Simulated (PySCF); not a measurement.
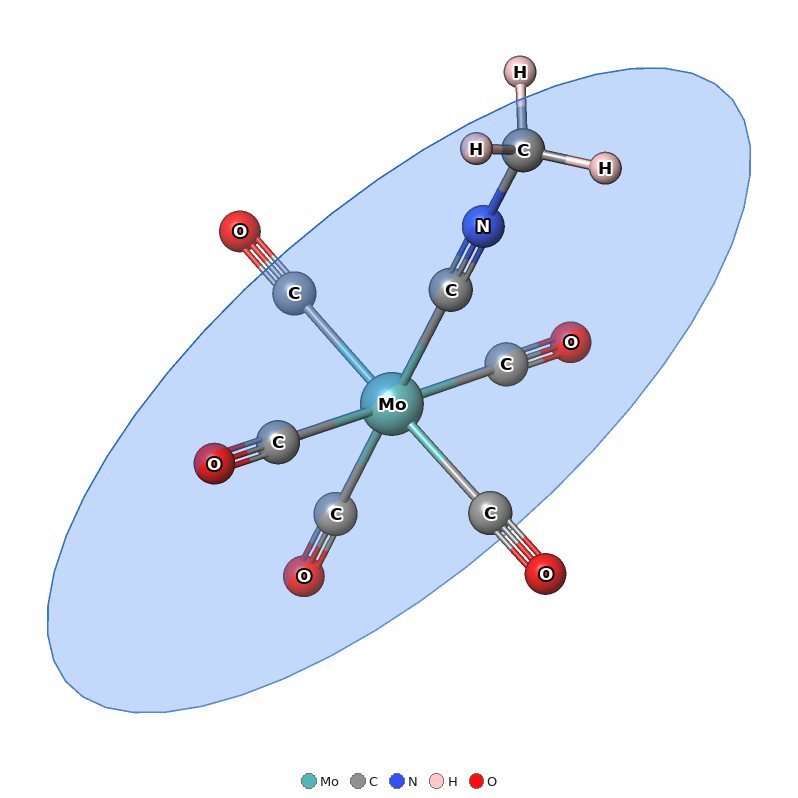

All proper rotation axes (lines) and mirror planes (discs) of the structure are drawn in. Depth is shown by fading: the farther an atom, the more it takes the colour of the background. The species is neutral and a spin singlet. The computed structure is the end point of a PBE0-D3(BJ)/def2-SVP optimisation. No frequency run is at hand to confirm it as a minimum.

Question: Name the symmetry elements and the point group.

Answer: It has 1 mirror plane. Point group Cs. The group has 2 operations. The geometry is achiral, and symmetry allows a dipole moment.

Timing: the PBE0-D3(BJ)/def2-SVP geometry optimisation behind this (17 atoms in its input) took 2.5 min of wall time on 2 threads of Intel Xeon 6975P-C, with a peak memory of 1.4 GiB. The host was shared with other jobs.
